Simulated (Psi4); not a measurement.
# C2H2S (ethynethiol): B3LYP/def2-SVPD

Aim: the vertical electron affinity of C2H2S (ethynethiol) at B3LYP/def2-SVPD, from 2 runs. 

The results are computed with Psi4 1.11.

1 further run of the same task is left out (set aside as unsound or not needed).

### Step 1. Starting point

C2H2S has 5 atoms, charge 0, and is taken as a singlet. As SMILES, `C#CS`. The shape is that of a PBE0-D4/def2-TZVP optimisation.

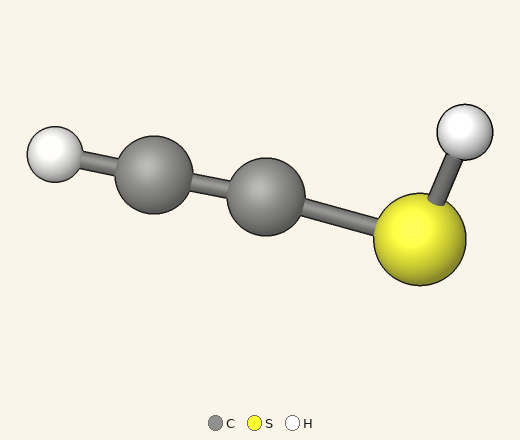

The structure, seen from a chosen angle (carbon grey, sulfur yellow, hydrogen white).

### Step 2. The energy at B3LYP/def2-SVPD

The input, c2h2s.in:

```
memory 1600 mb

molecule m {
  C     -1.196800    -0.342000     0.001900
  C      0.000700    -0.223700     0.026100
  S      1.678900    -0.197600     0.083400
  H     -2.256800    -0.433400    -0.021800
  H      1.823900     1.123100    -0.131000
  symmetry c1
  no_reorient
  no_com
}

set {
  basis def2-SVPD
  reference rks
  puream true
  e_convergence 1e-09
  d_convergence 1e-08
  scf_type pk
  dft_radial_points 99
  dft_spherical_points 590
}

energy_value, wavefunction = energy("b3lyp", return_wfn=True)
oeprop(wavefunction, "DIPOLE", "MAYER_INDICES", "WIBERG_LOWDIN_INDICES")
```

On the command line:

```sh
$ psi4 -i c2h2s.in -o c2h2s.out -n 1
```

c2h2s.out:

```text
[...]
  Running in c1 symmetry.
[...]
  Nuclear repulsion =   78.999381575899974
[...]
  Multiplicity = 1
[...]
  Nalpha       = 15
  Nbeta        = 15
[...]
    Number of basis functions: 83
[...]
   @RKS iter   1:  -475.14789441777543   -1.29218e-01   7.21056e-03 DIIS/ADIIS
[...]
   @RKS iter  11:  -475.36646352266780   -4.49063e-12   6.15402e-09 DIIS
[...]
    Orbital Energies [Eh]
    ---------------------
    Doubly Occupied:
       1A    -88.897399     2A    -10.218011     3A    -10.198785
       4A     -7.987273     5A     -5.956926     6A     -5.952948
       7A     -5.946651     8A     -0.820472     9A     -0.726837
      10A     -0.546459    11A     -0.494696    12A     -0.409164
      13A     -0.353379    14A     -0.297089    15A     -0.249021
[...]
  @RKS Final Energy:  -475.36646352266780
   => Energetics <=
    Nuclear Repulsion Energy =             78.9993815758999745
    One-Electron Energy =                -809.2102586027114057
    Two-Electron Energy =                 284.8422858418383043
    DFT Exchange-Correlation Energy =     -29.9978723376946910
    Empirical Dispersion Energy =           0.0000000000000000
    VV10 Nonlocal Energy =                  0.0000000000000000
    Total Energy =                       -475.3664635226678001
[...]
 Multipole Moments:
 ------------------------------------------------------------------------------------
     Multipole            Electronic (a.u.)      Nuclear  (a.u.)        Total (a.u.)
 ------------------------------------------------------------------------------------
 L = 1.  Multiply by 2.5417464519 to convert [e a0] to [Debye]
 Dipole X            :        -36.4283259           36.3827081           -0.0456177
 Dipole Y            :         11.3925332          -11.0853224            0.3072108
 Dipole Z            :         -2.6031458            2.5503744           -0.0527714
 Magnitude           :                                                    0.3150306
[...]
```

Wall time 6 s (1 thread of AMD EPYC 9R45 (Zen 5), shared host); peak memory 0.92 GiB.

### Step 3. The doublet anion: energy and forces at UB3LYP/def2-SVPD

The input, input.json:

```json
{
  "schema_name": "qcschema_input",
  "schema_version": 1,
  "molecule": {
    "schema_name": "qcschema_molecule",
    "schema_version": 2,
    "symbols": ["C", "C", "S", "H", "H"],
    "geometry": [-2.26162423, -0.64628633, 0.00359048, 0.00132281, -0.42273173, 0.04932185, 3.17266119, -0.37340988, 0.15760316, -4.26473392, -0.8190073, -0.04119603, 3.44667148, 2.12235141, -0.24755412],
    "molecular_charge": -1,
    "molecular_multiplicity": 2,
    "fix_symmetry": "c1"
  },
  "driver": "gradient",
  "model": {
    "method": "b3lyp",
    "basis": "def2-SVPD"
  },
  "keywords": {
    "reference": "uks",
    "puream": true,
    "e_convergence": 1e-09,
    "d_convergence": 1e-08,
    "scf_type": "pk",
    "dft_radial_points": 99,
    "dft_spherical_points": 590,
    "maxiter": 100
  }
}
```

On the command line:

```sh
$ psi4 --qcschema input.json -n 1 --memory 1600MB
```

stdout:

```text
[...]
  Running in c1 symmetry.
[...]
  Nuclear repulsion =   78.999381590977592
[...]
  Multiplicity = 2
[...]
  Nalpha       = 16
  Nbeta        = 15
[...]
    Number of basis functions: 83
[...]
   @UKS iter   1:  -474.79890429861268    2.19773e-01   1.05223e-02 DIIS/ADIIS
[...]
   @UKS iter  18:  -475.32285724336214   -1.20508e-11   6.74094e-09 DIIS
[...]
   @S^2 Observed:                7.509023290E-01
[...]
    Orbital Energies [Eh]
    ---------------------
    Alpha Occupied:
       1A    -88.692543     2A    -10.041784     3A    -10.015286
       4A     -7.784392     5A     -5.753505     6A     -5.749404
       7A     -5.744236     8A     -0.630705     9A     -0.545580
      10A     -0.372581    11A     -0.304313    12A     -0.220587
      13A     -0.171565    14A     -0.119397    15A     -0.066999
      16A      0.103335
    Alpha Virtual:
      17A      0.153266    18A      0.156165    19A      0.176710
      20A      0.176809    21A      0.184698    22A      0.210752
      23A      0.231256    24A      0.263357    25A      0.268239
[...]
  @UKS Final Energy:  -475.32285724336214
   => Energetics <=
    Nuclear Repulsion Energy =             78.9993815909775918
    One-Electron Energy =                -814.8558603974131529
    Two-Electron Energy =                 290.6651773444503419
    DFT Exchange-Correlation Energy =     -30.1315557813768962
    Empirical Dispersion Energy =           0.0000000000000000
    VV10 Nonlocal Energy =                  0.0000000000000000
    Total Energy =                       -475.3228572433621366
[...]
 Multipole Moments:
 ------------------------------------------------------------------------------------
     Multipole            Electronic (a.u.)      Nuclear  (a.u.)        Total (a.u.)
 ------------------------------------------------------------------------------------
 L = 1.  Multiply by 2.5417464519 to convert [e a0] to [Debye]
 Dipole X            :          1.0336321           -1.6366175           -0.6029854
 Dipole Y            :         -2.3494031            1.0482953           -1.3011078
 Dipole Z            :          0.4287542           -0.2344416            0.1943126
 Magnitude           :                                                    1.4471456
[...]
  -Total Gradient:
     Atom            X                  Y                   Z
    ------   -----------------  -----------------  -----------------
       1        0.042148787179    -0.006159972979     0.002572660795
       2       -0.040916938420     0.016146809786    -0.004190524741
       3        0.006897994965     0.040167256724    -0.006426715762
       4        0.003759763948     0.001213439318    -0.000064252541
       5       -0.011889636689    -0.051367600758     0.008108842476
[...]
```

The result, in JSON:

```text
{
 "driver": "gradient",
 "model": {
  "method": "b3lyp",
  "basis": "def2-SVPD"
 },
 "success": true,
 "return_result": [0.04214878717917092, -0.006159972978509898, 0.0025726607954726158, -0.040916938420069965, 0.016146809786159406, -0.0041905247413024805, 0.0068979949651857275, 0.040167256724250366, -0.006426715762447938, 0.003759763947999706, 0.0012134393181195136, -6.425254122869282e-05, -0.011889636688763715, -0.05136760075837438, 0.008108842476271798],
 "properties": {
  "calcinfo_nbasis": 83,
  "calcinfo_nmo": 83,
  "calcinfo_nalpha": 16,
  "calcinfo_nbeta": 15,
  "calcinfo_natom": 5,
  "nuclear_repulsion_energy": 78.99938159097759,
  "return_energy": -475.32285724336214,
  "return_gradient": [0.04214878717917092, -0.006159972978509898, 0.0025726607954726158, -0.040916938420069965, 0.016146809786159406, -0.0041905247413024805, 0.0068979949651857275, 0.040167256724250366, -0.006426715762447938, 0.003759763947999706, 0.0012134393181195136, -6.425254122869282e-05, -0.011889636688763715, -0.05136760075837438, 0.008108842476271798],
  "scf_one_electron_energy": -814.8558603974132,
  "scf_two_electron_energy": 290.66517734445034,
  "scf_xc_energy": -30.131555781376896,
  "scf_dipole_moment": [-0.6029854333818694, -1.3011078299255225, 0.19431264746570306],
  "scf_total_energy": -475.32285724336214,
  "scf_total_gradient": [0.04214878717917092, -0.006159972978509898, 0.0025726607954726158, -0.040916938420069965, 0.016146809786159406, -0.0041905247413024805, 0.0068979949651857275, 0.040167256724250366, -0.006426715762447938, 0.003759763947999706, 0.0012134393181195136, -6.425254122869282e-05, -0.011889636688763715, -0.05136760075837438, 0.008108842476271798],
  "scf_iterations": 18
 }
}
```

Run time: 16 s. Hardware: 1 thread of AMD EPYC 9R45 (Zen 5), shared host; peak memory 0.92 GiB.

### Step 4. Summary of results

Level: B3LYP/def2-SVPD.

| quantity | value |
| --- | --- |
| singlet C2H2S: total energy | -475.36646 Eh |
| singlet C2H2S: dipole moment | 0.80 D |
| singlet C2H2S: HOMO energy | -6.78 eV |
| singlet C2H2S: LUMO energy | -0.59 eV |
| singlet C2H2S: HOMO–LUMO gap | 6.19 eV |
| doublet anion: total energy | -475.32286 Eh |
| doublet anion: HOMO energy (highest over α and β) | 2.81 eV |
| doublet anion: LUMO energy (lowest over α and β) | 4.01 eV |
| doublet anion: ⟨S²⟩ | 0.751 |
| doublet anion: largest force on an atom | 2.743 eV/Å |
| vertical electron affinity (to the doublet anion) | -1.187 eV |

What this shows: The anion lies 1.19 eV (27 kcal/mol) above the neutral: the electron isn't bound at this level, and such a value depends on the basis. The HOMO (doublet anion) lies at positive energy, 2.81 eV; only total energies tell whether the electron is bound.
